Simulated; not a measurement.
A series of calculations on AlSiH5F2

Part 1: Relaxation

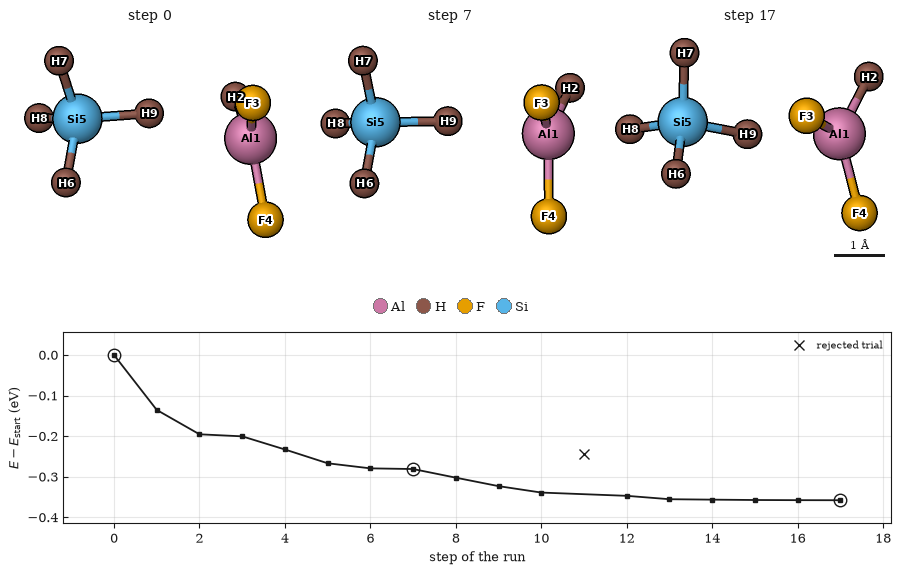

Frames of a relaxation of AlSiH5F2, marked on the history of the run. Style: ball-and-stick. Shown from a free direction.

The run was meant to prepare an end point of a later path (reaction) calculation, from a guessed geometry; whether the relaxed structure still is that end point isn't judged here.

All numbers below come from an electronic-structure code, RKS PBE/6-31G*. Set-up: no spin polarisation; force threshold 0.03 eV/Å; at most 50 steps.

Question: What happens along the run?

Answer: The atom that moves furthest after the best rigid fit is F3 (0.97 Å). Largest moves by element: F 0.97 Å, H 0.83 Å, Al 0.26 Å, Si 0.14 Å. Among the contacts that change: Al1–Si5 3.515 → 3.161 Å, Al1–H9 2.195 → 2.043 Å, Si5–H9 1.486 → 1.528 Å, Al1–H2 1.562 → 1.585 Å. Bond angles that change, for instance: H8–Si5–H9 107.2° → 103.8°, H6–Si5–H7 110.2° → 113.5°. The energy falls by 0.358 eV in 16 accepted moves (17 points after the start). Largest force component: 0.74 eV/Å at the start, 0.025 eV/Å at the end. The line search rejected the trial step at point 11 of the run, counted from 0. The forces were under the threshold at step 13 (counted from 0), but the run went on from there. The run took 50 s on 1 thread of Arm Neoverse V2 (shared host), peak memory 0.14 GiB. From step 0 to 7: H2 moves most (0.72 Å), energy −0.281 eV. From step 7 to 17: F3 moves most (0.74 Å), energy −0.077 eV.

```
step  E − E(0), eV  largest force component, eV/Å      note
   0        0.0000                         0.7369          
   1       -0.1353                         0.3842          
   2       -0.1953                         0.3418          
   3       -0.2004                         0.6586          
   4       -0.2328                         0.4352          
   5       -0.2667                         0.1868          
   6       -0.2793                         0.0657          
   7       -0.2809                         0.0731          
   8       -0.3022                         0.2645          
   9       -0.3230                         0.4228          
  10       -0.3389                         0.2883          
  11       -0.2434                         1.0178  rejected
  12       -0.3469                         0.4066          
  13       -0.3553                         0.0281          
  14       -0.3563                         0.0716          
  15       -0.3572                         0.0131          
  16       -0.3576                         0.0691          
  17       -0.3578                         0.0251
```

Part 2: Relaxation

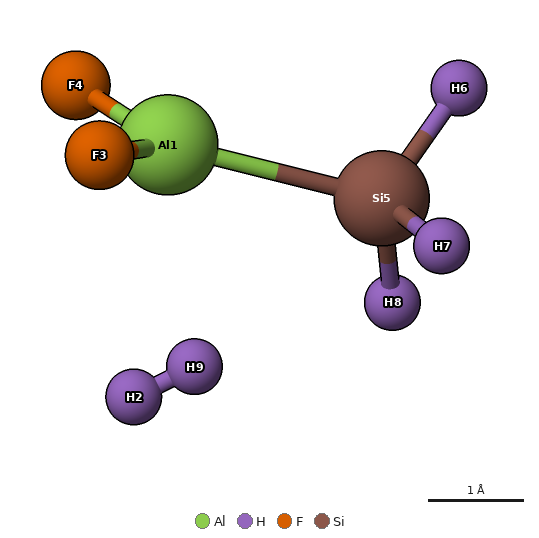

This is the input geometry for a relaxation of AlSiH5F2. A ball-and-stick model, seen at a tilt.

The run was meant to prepare an end point of a later path (reaction) calculation, from a guessed geometry; whether the relaxed structure still is that end point isn't judged here.

These are results of an electronic-structure code, RKS PBE/6-31G*, not measurements.

The input:
```yaml
crystal:
  periodic: [false, false, false]
  atoms:
    - { symbol: Al, position_ang: [0.009123, -0.530626, -0.32718] }
    - { symbol: H, position_ang: [0.084953, 0.255766, 2.320374] }
    - { symbol: F, position_ang: [1.384074, 0.291062, -0.791089] }
    - { symbol: F, position_ang: [-1.427484, 0.230232, -0.698841] }
    - { symbol: Si, position_ang: [0.091872, -2.661222, 0.653296] }
    - { symbol: H, position_ang: [-0.627685, -3.700968, -0.159975] }
    - { symbol: H, position_ang: [1.515495, -3.108611, 0.834014] }
    - { symbol: H, position_ang: [-0.551211, -2.640533, 2.012412] }
    - { symbol: H, position_ang: [0.062763, -0.428799, 2.118889] }
basis:
  gaussian: { orbitals: "6-31G*" }
hamiltonian:
  xc: pbe
relax:
  f_tol: 0.03
  max_steps: 50
```

Launched with:
```bash
dft run input.yaml --threads 1 --pin off --max-ram 2048MiB --backend cpu --events-out ev --progress --plain --runs-dir out
```

**What does the optimiser find from here?**

H9 moves most after the best rigid fit: 0.91 Å. Largest moves by element: H 0.91 Å, F 0.39 Å, Si 0.28 Å, Al 0.15 Å. Some distances before and after: Al1–Si5 2.347 → 2.435 Å, H2–H9 0.714 → 0.754 Å. After 17 accepted moves (22 points after the start) the energy has fallen by 17.6 kJ/mol. The largest force component goes from 1.7 to 0.02 eV/Å. The line search rejected the trial steps at points 2, 9, 12, 17, 19 of the run, counted from 0. Cost: 65 s on 1 thread of Arm Neoverse V2 (shared host), peak memory 0.14 GiB.

Final geometry:

```xyz
9

Al   -0.0295   -0.6135   -0.2023
H     0.4744    0.6737    2.0378
F     1.3317    0.3338   -0.4029
F    -1.4812    0.0921   -0.6287
Si    0.0858   -2.9218    0.5641
H    -0.6064   -3.8485   -0.3932
H     1.5097   -3.3719    0.7141
H    -0.5907   -3.0580    1.8996
H    -0.1519    0.4204    2.3732
```

The end point in the same view:

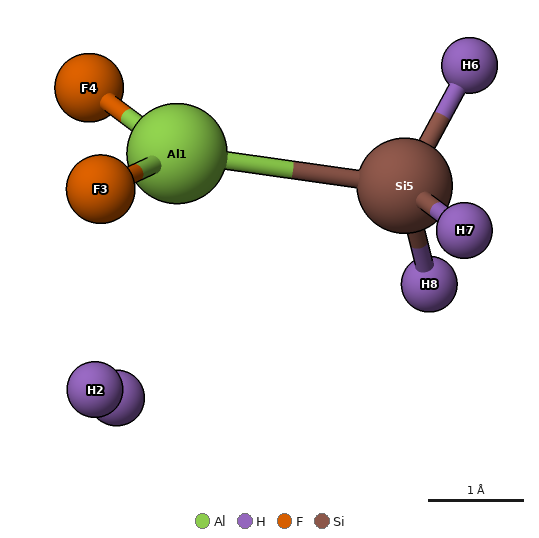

Limits of the set-up: the start holds two separate molecules, 2.3 Å apart at their closest, whose relative position is a soft coordinate and is computed without a dispersion correction.

Part 3: Path

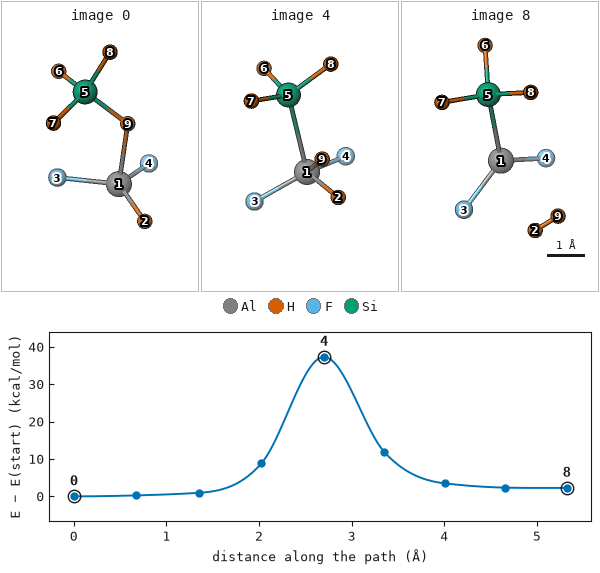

A search for the minimum-energy path of AlSiH₅F₂ by the nudged elastic band. Images are numbered from 0 (start) to 8 (end). The picture is a ball-and-stick view, seen from a free direction.

Method: RKS PBE/6-31G* in the program. Set-up: 7 movable images; climbing image; force threshold 0.03 eV/Å; iteration limit 60; starting path through a guess of the saddle point.

Question: Describe the mechanism and the energy profile.

Answer: Forward barrier 37.3 kcal/mol, backward barrier 35.1 kcal/mol, with image 4 at the top; the reaction energy is +2.3 kcal/mol. Breaking: Al1–H2 (1.59 → 1.74 at the top → 2.63 Å), Si5–H9 (1.53 → 1.97 at the top → 3.81 Å). Forming: Al1–Si5 (3.16 → 2.61 at the top → 2.44 Å), H2–H9 (2.70 → 1.15 at the top → 0.75 Å). The band is converged.

The run took 11 min on 1 thread of Arm Neoverse V2 (shared host), peak memory 0.14 GiB.
